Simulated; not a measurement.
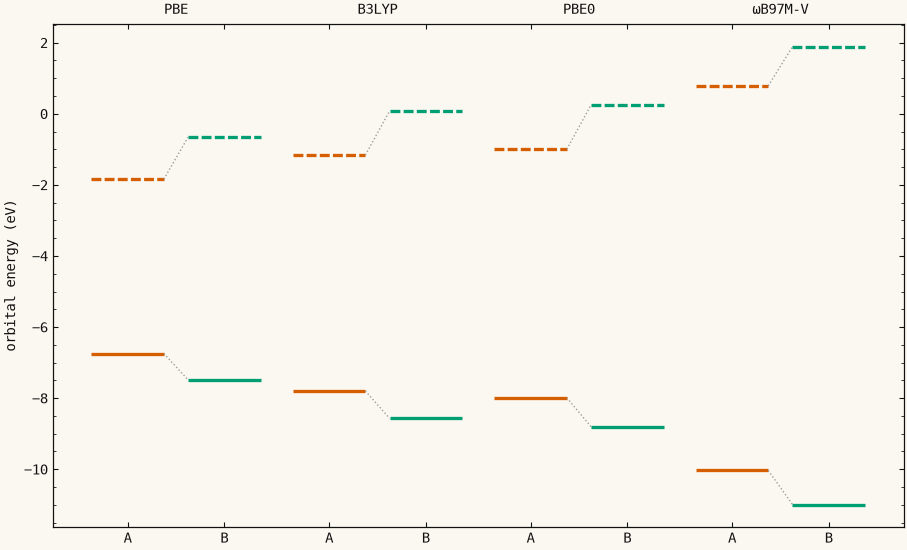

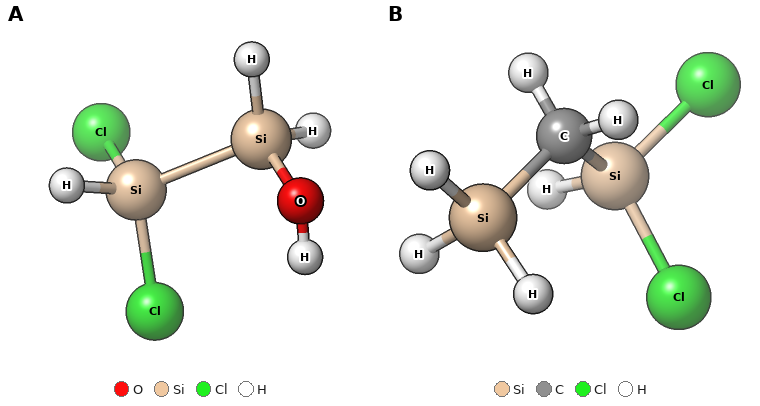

One change: A, Si₂H₄OCl₂ (SMILES O[SiH2][SiH](Cl)Cl), becomes B, CH₆Cl₂Si₂ (SMILES [SiH3]C[SiH](Cl)Cl). SiH₃O (bound through Si) on Si is replaced by CH₅Si (bound through C). HOMO (solid) and LUMO (dashed) computed in def2-TZVPP at PBE0-D4/def2-TZVP geometries, both minima by their frequencies, gas phase. Empty levels above zero depend strongly on the basis.

Question: What does the change do to HOMO and LUMO?

Answer: PBE: the HOMO falls by 0.74 eV, the LUMO rises by 1.18 eV, and the separation goes from 4.91 to 6.83 eV. B3LYP: the HOMO falls by 0.77 eV, the LUMO rises by 1.24 eV, and the separation goes from 6.64 to 8.64 eV. PBE0: the HOMO falls by 0.81 eV, the LUMO rises by 1.24 eV, and the separation goes from 6.99 to 9.05 eV. ωB97M-V: the HOMO falls by 0.96 eV, the LUMO rises by 1.10 eV, and the separation goes from 10.82 to 12.88 eV.

Question: Do the functionals agree on the effect?

Answer: They agree on the direction for both levels; the HOMO shift lies between −0.96 and −0.74 eV and the LUMO shift between 1.10 and 1.24 eV, while the separations themselves differ by up to 6.1 eV between functionals.

Known limits of this run: one conformer of each flexible molecule.
